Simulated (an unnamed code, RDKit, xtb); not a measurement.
# C2H9BO3Si2: ranking a sample of isomers, part 2 of 2

Which of a sample of isomers of C2H9BO3Si2 is the most stable in the gas at 298.15 K, and what are its properties? The sample is small against all isomers, and the most stable one of this formula need not be in it.

xtb, the unnamed code and PySCF; isolated molecules. The steps go on from the part before.

## 9. Energies at the top level

Single points at CCSD(T)/def2-SVP + MP2/def2-TZVPP - MP2/def2-SVP on the refined geometries decide the order.

c206a, CCSD(T)/def2-SVP:

input.yaml reads:

```yaml
crystal:
  periodic: [false, false, false]
  atoms:
    - {symbol: C, position_ang: [1.295114, 0.152974, 0.513313]}
    - {symbol: C, position_ang: [1.148499, 0.714766, 1.926162]}
    - {symbol: B, position_ang: [-1.124679, 0.231302, 0.103050]}
    - {symbol: O, position_ang: [-2.170767, -0.346068, -0.545443]}
    - {symbol: O, position_ang: [0.095769, -0.390506, 0.006695]}
    - {symbol: O, position_ang: [-1.322431, 1.377184, 0.818254]}
    - {symbol: Si, position_ang: [-2.127652, -1.731086, -1.486367]}
    - {symbol: Si, position_ang: [-0.218324, 2.006036, 1.912785]}
    - {symbol: H, position_ang: [-3.511806, -1.938676, -1.994196]}
    - {symbol: H, position_ang: [-1.715318, -2.912696, -0.674148]}
    - {symbol: H, position_ang: [-1.195610, -1.562417, -2.639105]}
    - {symbol: H, position_ang: [1.658502, 0.941445, -0.173010]}
    - {symbol: H, position_ang: [2.043138, -0.654610, 0.489934]}
    - {symbol: H, position_ang: [0.884610, -0.098383, 2.623502]}
    - {symbol: H, position_ang: [2.108148, 1.135076, 2.267823]}
    - {symbol: H, position_ang: [-0.873437, 2.188424, 3.238157]}
    - {symbol: H, position_ang: [0.268011, 3.324169, 1.410164]}
basis:
  gaussian: {orbitals: def2-SVP}
correlation: {method: ccsd_t, frozen_orbitals: {C: 1, H: 0, Si: 5, B: 1, O: 1}}
```

Command:

```console
$ dft run input.yaml --threads 4 --pin off --max-ram 7830MiB --events-out events.jsonl --progress --plain --runs-dir runs
```

Log, shortened:

```text
Warning: RAYON_NUM_THREADS=4 ignored (pool sized by the plan → 4); use --threads N
Functional definition: HF
  name "HF"
[...]
1613 factors; integrals over basis functions are off by at most 1.2e-3 eV
[...]
mean field -24706.01454129 eV, -907.9292880541 hartree, gradient 2.0e-6 eV, S^2 0.000000; 0 other end points of the search recorded, 0 dependent functions left out
16 core orbitals not correlated: weight in the atoms' cores, before any rotation towards them, 1.000 or more for the frozen orbitals, at most 0.000 for the correlated occupied ones
reference -24706.01454129 eV, -907.9292880541 hartree; 23, 23 occupied and 126, 126 virtual orbitals, 1613 factors
second order -29.61274409 eV of doubles, -0.00000000 eV of singles
cycle   1  -30.55518665 eV  change   -9.4e-1 eV  update   1.3e-1
[...]
cycle   9  -31.56064714 eV  change   -1.4e-5 eV  update   1.8e-5
perturbative correction -0.85624772 eV, -0.0314665234 hartree
Total energy: -24738.43143615 eV, -909.1205869674 hartree
```

Wall time 53 s (4 threads of Arm Neoverse V2, shared host); peak memory 1.8 GiB.

## 10. c206a at MP2/def2-TZVPP

input.yaml reads:

```yaml
crystal:
  periodic: [false, false, false]
  atoms:
    - symbol: C
      position_ang: [1.295114, 0.152974, 0.513313]
    - symbol: C
      position_ang: [1.148499, 0.714766, 1.926162]
    - symbol: B
      position_ang: [-1.124679, 0.231302, 0.103050]
    - symbol: O
      position_ang: [-2.170767, -0.346068, -0.545443]
    - symbol: O
      position_ang: [0.095769, -0.390506, 0.006695]
    - symbol: O
      position_ang: [-1.322431, 1.377184, 0.818254]
    - symbol: Si
      position_ang: [-2.127652, -1.731086, -1.486367]
    - symbol: Si
      position_ang: [-0.218324, 2.006036, 1.912785]
    - symbol: H
      position_ang: [-3.511806, -1.938676, -1.994196]
    - symbol: H
      position_ang: [-1.715318, -2.912696, -0.674148]
    - symbol: H
      position_ang: [-1.195610, -1.562417, -2.639105]
    - symbol: H
      position_ang: [1.658502, 0.941445, -0.173010]
    - symbol: H
      position_ang: [2.043138, -0.654610, 0.489934]
    - symbol: H
      position_ang: [0.884610, -0.098383, 2.623502]
    - symbol: H
      position_ang: [2.108148, 1.135076, 2.267823]
    - symbol: H
      position_ang: [-0.873437, 2.188424, 3.238157]
    - symbol: H
      position_ang: [0.268011, 3.324169, 1.410164]
basis:
  gaussian:
    orbitals: def2-TZVPP
correlation:
  method: mp2
  frozen_orbitals: {C: 1, H: 0, Si: 5, B: 1, O: 1}
```

Command:

```console
$ dft run input.yaml --threads 4 --pin off --max-ram 7830MiB --events-out events.jsonl --progress --plain --runs-dir runs
```

Log:

```text
Warning: RAYON_NUM_THREADS=4 ignored (pool sized by the plan → 4); use --threads N
[... 2 set-up lines as earlier in the session ...]
  exchange = exact_x
  correlation = 0
2363 factors; integrals over basis functions are off by at most 9.3e-4 eV
mean field evaluation 1: about -24715.1818 eV, gradient 5.6e1 eV
mean field evaluation 2: about -24715.6496 eV, gradient 5.7e1 eV
mean field evaluation 4: about -24722.3585 eV, gradient 5.3e0 eV
mean field evaluation 8: about -24722.4605 eV, gradient 3.2e-1 eV
mean field -24722.46084325 eV, -908.5336785037 hartree, gradient 3.0e-6 eV, S^2 0.000000; 0 other end points of the search recorded, 0 dependent functions left out
16 core orbitals not correlated: weight in the atoms' cores, before any rotation towards them, 1.000 or more for the frozen orbitals, at most 0.000 for the correlated occupied ones
reference -24722.46084325 eV, -908.5336785037 hartree; 23, 23 occupied and 357, 357 virtual orbitals, 2363 factors
second order -37.20592194 eV of doubles, -0.00000000 eV of singles
Total energy: -24759.66676520 eV, -909.9009709160 hartree
```

It took 12 s on 4 threads of Arm Neoverse V2, shared host; peak memory 1.7 GiB.

## 11. c745c at CCSD(T)/def2-SVP

input.yaml reads:

```yaml
crystal:
  periodic: [false, false, false]
  atoms:
    - {symbol: C, position_ang: [-0.603184, 0.142580, 0.058856]}
    - {symbol: C, position_ang: [-0.527353, 0.902774, -1.279325]}
    - {symbol: B, position_ang: [-1.796791, -0.894129, 0.134061]}
    - {symbol: O, position_ang: [-1.556098, -2.204361, 0.277169]}
    - {symbol: O, position_ang: [0.811964, 1.328747, -1.453047]}
    - {symbol: O, position_ang: [0.648480, -0.539442, 0.210747]}
    - {symbol: Si, position_ang: [-0.177895, -3.179057, 0.421876]}
    - {symbol: Si, position_ang: [1.841711, 0.299529, -0.628507]}
    - {symbol: H, position_ang: [0.580910, -2.885077, 1.666026]}
    - {symbol: H, position_ang: [0.672066, -3.114528, -0.798775]}
    - {symbol: H, position_ang: [-0.735646, -4.559097, 0.523909]}
    - {symbol: H, position_ang: [-2.946869, -0.515888, 0.043374]}
    - {symbol: H, position_ang: [-0.710218, 0.886084, 0.875752]}
    - {symbol: H, position_ang: [-1.197395, 1.775750, -1.278196]}
    - {symbol: H, position_ang: [-0.820446, 0.253513, -2.126736]}
    - {symbol: H, position_ang: [2.763684, 1.078014, 0.239627]}
    - {symbol: H, position_ang: [2.600781, -0.644448, -1.491751]}
basis:
  gaussian: {orbitals: def2-SVP}
correlation: {method: ccsd_t, frozen_orbitals: {C: 1, H: 0, Si: 5, B: 1, O: 1}}
```

Command:

```console
$ dft run input.yaml --threads 4 --pin off --max-ram 7830MiB --events-out events.jsonl --progress --plain --runs-dir runs
```

Log, shortened:

```text
Warning: RAYON_NUM_THREADS=4 ignored (pool sized by the plan → 4); use --threads N
[... 2 set-up lines as earlier in the session ...]
[...]
1612 factors; integrals over basis functions are off by at most 1.4e-3 eV
[...]
mean field -24703.12572481 eV, -907.8231260067 hartree, gradient 8.1e-7 eV, S^2 0.000000; 0 other end points of the search recorded, 0 dependent functions left out
16 core orbitals not correlated: weight in the atoms' cores, before any rotation towards them, 1.000 or more for the frozen orbitals, at most 0.000 for the correlated occupied ones
reference -24703.12572481 eV, -907.8231260067 hartree; 23, 23 occupied and 126, 126 virtual orbitals, 1612 factors
second order -29.64037120 eV of doubles, -0.00000000 eV of singles
cycle   1  -30.56655685 eV  change   -9.3e-1 eV  update   1.4e-1
[...]
cycle   9  -31.63115133 eV  change   -3.3e-5 eV  update   3.3e-5
perturbative correction -0.87502346 eV, -0.0321565191 hartree
Total energy: -24735.63189960 eV, -909.0177058968 hartree
```

Wall time 51 s (4 threads of Arm Neoverse V2, shared host); peak memory 1.8 GiB.

## 12. The ranking

Energies in kcal/mol from c206a; G adds the thermal terms to the CCSD(T)/def2-SVP + MP2/def2-TZVPP - MP2/def2-SVP energy.

| label | SMILES | spin | PBE0-D3(BJ)/def2-SVP | HF/def2-SVP | MP2/def2-SVP | CCSD(T)/def2-SVP + MP2/def2-TZVPP - MP2/def2-SVP | G | share at equilibrium | T1 |
| --- | --- | --- | --- | --- | --- | --- | --- | --- | --- |
| c206a | [SiH3]OB1OCC[SiH2]O1 | singlet | 0.0 | 0.0 | 0.0 | 0.0 | 0.0 | 100.0 % | 0.012 |
| c745c | [SiH3]OB[C@@H]1CO[SiH2]O1 | singlet | 64.5 | 66.6 | 66.0 | 59.6 | 59.2 | < 0.1 % | 0.013 |
| c206at | [CH2][CH2][O][B]([O][SiH2])[O][SiH3] ‡ | triplet | 82.4 | 60.8 | 84.5 | 86.0 | 78.5 | < 0.1 % | 0.013 |

‡ marks the bonded skeleton alone, with all bonds drawn single: no Lewis structure was assigned that passes a check against the bond lengths.

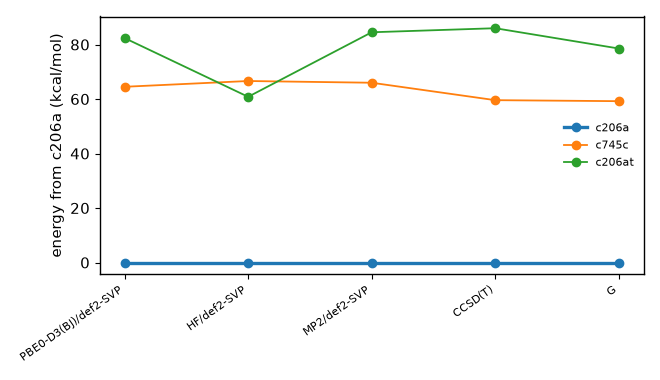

The finalists at each level, measured from c206a.

Lowest found: c206a, `[SiH3]OB1OCC[SiH2]O1`, a singlet. Some bond lengths: C1–C2 1.527 Å, B3–O4 1.359 Å, C1–O5 1.411 Å, B3–O5 1.373 Å, B3–O6 1.365 Å, O4–Si7 1.675 Å, C2–Si8 1.880 Å, O6–Si8 1.677 Å, Si7–H9 1.489 Å, Si7–H10 1.492 Å, Si7–H11 1.492 Å, C1–H12 1.107 Å, C1–H13 1.101 Å, C2–H14 1.103 Å, C2–H15 1.102 Å, Si8–H16 1.490 Å. Some angles: C1–C2–Si8 108.4°, C2–C1–O5 113.1°, B3–O4–Si7 126.8°, O4–B3–O5 117.3°, O4–B3–O6 119.7°, O5–B3–O6 123.1°, C1–O5–B3 123.8°, B3–O6–Si8 124.1°, C2–Si8–O6 103.0°, C1–C2–H14 109.7°.

```xyz
17

C     1.2951    0.1530    0.5133
C     1.1485    0.7148    1.9262
B    -1.1247    0.2313    0.1031
O    -2.1708   -0.3461   -0.5454
O     0.0958   -0.3905    0.0067
O    -1.3224    1.3772    0.8183
Si   -2.1277   -1.7311   -1.4864
Si   -0.2183    2.0060    1.9128
H    -3.5118   -1.9387   -1.9942
H    -1.7153   -2.9127   -0.6741
H    -1.1956   -1.5624   -2.6391
H     1.6585    0.9414   -0.1730
H     2.0431   -0.6546    0.4899
H     0.8846   -0.0984    2.6235
H     2.1081    1.1351    2.2678
H    -0.8734    2.1884    3.2382
H     0.2680    3.3242    1.4102
```

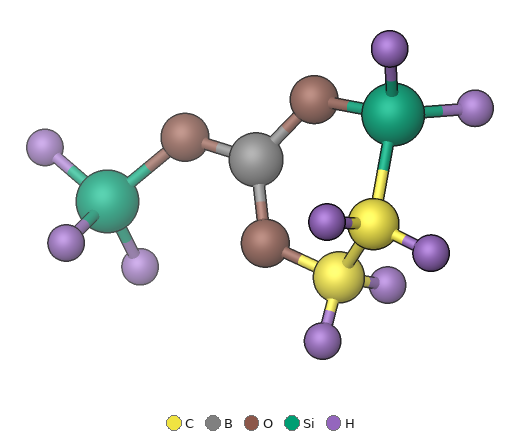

The lowest structure found, seen from a chosen angle (carbon yellow, boron grey, oxygen brown, silicon teal, hydrogen purple).

## 13. What came out

This closing draws on all 2 parts.

```
                                 quantity                                                                    value
                   lowest structure found                                            [SiH3]OB1OCC[SiH2]O1, singlet
                            next finalist            [SiH3]OB[C@@H]1CO[SiH2]O1, singlet, 59.2 kcal/mol higher in G
share at equilibrium, among the finalists                                                                  100.0 %
                                   funnel  30 starts, 24 minima at GFN2-xTB, 6 screening runs, 3 relaxed, 3 ranked
```

**Reading.** The lowest structure found is `[SiH3]OB1OCC[SiH2]O1`. The margin of 59.2 kcal/mol over the next finalist is beyond the usual error of the last level; it says nothing of structures that weren't ranked. PBE0-D3(BJ)/def2-SVP, HF/def2-SVP and MP2/def2-SVP already put its bonding pattern lowest among the structures in one piece. Lowest found is not proven lowest: the search is finite, and each finalist counts with one conformer. Only 8 drawn patterns were tried, so whole families of isomers are missing, and the result ranks this sample alone. The lowest isomer need not be the one that is made and kept in a bottle, which depends on barriers.
